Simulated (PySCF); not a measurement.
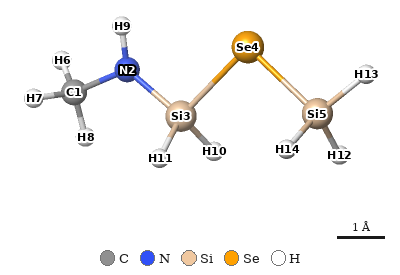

Starting structure of CH₉NSeSi₂. Style: ball-and-stick. Shown at a tilt.

The start comes from GFN2-xTB.

Method: PySCF, PBE0-D3(BJ)/def2-SVP geometry optimisation, gas phase.

```xyz
14

C    -2.8375   -0.6089    0.0689
N    -1.6830    0.2520    0.0764
Si   -0.0807   -0.3077   -0.0506
Se    1.1576    1.6180    0.0935
Si    3.2470    0.7579   -0.1115
H    -3.6868   -0.0986   -0.3882
H    -3.1257   -0.9261    1.0762
H    -2.6089   -1.4969   -0.5159
H    -1.8586    1.1480    0.5075
H     0.1314   -0.9184   -1.3634
H     0.4009   -1.2158    0.9999
H     3.2980   -0.0490   -1.3257
H     4.1201    1.9185   -0.1808
H     3.5248   -0.0741    1.0544
```

### What does the optimiser find from here?

The energy falls by 4.81 kcal/mol in 14 geometry steps. The largest move after the best rigid fit is that of Se4, 0.90 Å. Largest moves by element: Se 0.90 Å, H 0.84 Å, Si 0.36 Å, N 0.23 Å, C 0.11 Å. Some distances before and after: Si5–H13 1.454 → 1.492 Å, Si3–H11 1.470 → 1.503 Å, Si3–H10 1.463 → 1.493 Å, N2–Si3 1.702 → 1.719 Å. Bond angles that change, for instance: Si3–Se4–Si5 100.0° → 95.7°, Se4–Si3–H10 109.2° → 113.0°, N2–Si3–Se4 103.1° → 106.8°. Among other motions, groups turn about Si3–Se4 by about 45°, N2–Si3 by about 25°.

Step by step:

| step | E − E(0), kcal/mol |
| --- | --- |
| 0 | 0.00 |
| 1 | -2.66 |
| 2 | -2.89 |
| 3 | -3.08 |
| 4 | -3.37 |
| 5 | -3.62 |
| 6 | -4.12 |
| 7 | -4.38 |
| 8 | -4.47 |
| 9 | -4.72 |
| 10 | -4.74 |
| 11 | -4.78 |
| 12 | -4.79 |
| 13 | -4.81 |
| 14 | -4.81 |

The structure at the end:

```xyz
14

C    -2.8057   -0.5514    0.1595
N    -1.5604    0.1708    0.2592
Si   -0.0527   -0.3198   -0.4048
Se    1.1459    1.5874   -0.8074
Si    3.1199    0.7949    0.0259
H    -3.6591    0.1362    0.0362
H    -3.0178   -1.1971    1.0327
H    -2.7892   -1.2026   -0.7285
H    -1.5492    0.9023    0.9616
H    -0.3641   -1.0859   -1.6478
H     0.8382   -1.1780    0.4487
H     3.6063   -0.3908   -0.7399
H     4.0972    1.9123   -0.1195
H     2.9894    0.4208    1.4649
```

After the run, drawn alike:

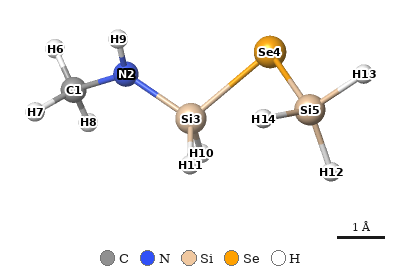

Run time: the PBE0-D3(BJ)/def2-SVP geometry optimisation behind this (14 atoms in its input) took 3.5 min of wall time on one thread of Intel Xeon Platinum 8259CL, with a peak memory of 0.59 GiB. The host was shared, so the time is rough.
